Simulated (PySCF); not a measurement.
BeMe(nPr) (C4H10Be).

Method: CAM-B3LYP/def2-SVPD; geometry: GFN2-xTB; program: PySCF. No frequency check shows the geometry to be a minimum. GFN2-xTB bond lengths at metals and heavier atoms can be off by up to 0.1 Å and shapes distorted, which carries into these values.

Geometry (Å), atoms numbered from 1:

```
Be1     -1.4779   -0.2899    0.0032
C2      -3.1300    0.2071    0.0008
H3      -3.4489    0.6951    0.9226
H4      -3.8467   -0.6020   -0.1391
H5      -3.3723    0.9246   -0.7844
C6       0.2000   -0.7249   -0.0016
C7       1.1279    0.5048   -0.0027
C8       2.6023    0.1058    0.0025
H9       0.5001   -1.3331   -0.8628
H10      0.5055   -1.3361    0.8553
H11      0.9273    1.1250    0.8742
H12      0.9320    1.1193   -0.8850
H13      2.8357   -0.4978   -0.8728
H14      3.2428    0.9860   -0.0066
H15      2.8349   -0.4779    0.8914
```

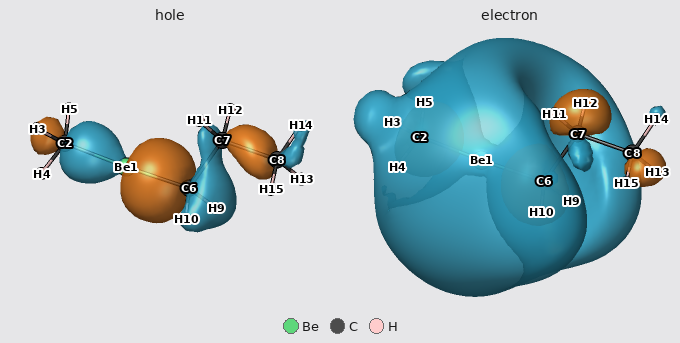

Leading natural transition orbital pair of T₃ (TDA triplet states); the surfaces enclose about 70 % of each orbital's density.

Question: Where does the state lie, and where do hole and electron sit?

Answer: 6.83 eV (182 nm), spin-forbidden from the singlet ground state, mixed metal–ligand; the leading pair carries 93 %; hole on C6 (37 %), Be1 (20 %) and C2 (15 %), electron on Be1 (40 %), C6 (10 %) and C2 (9 %); their centroids lie 0.6 Å apart; T₄ lies within 0.1 eV of it. In canonical orbitals it is mainly HOMO → LUMO+2 (56 %). The HOMO–LUMO gap is 9.86 eV.

The PySCF run behind this (15 atoms in its input) took 16 min of wall time on one thread of Arm Neoverse V1. The host was shared, so the time is rough.
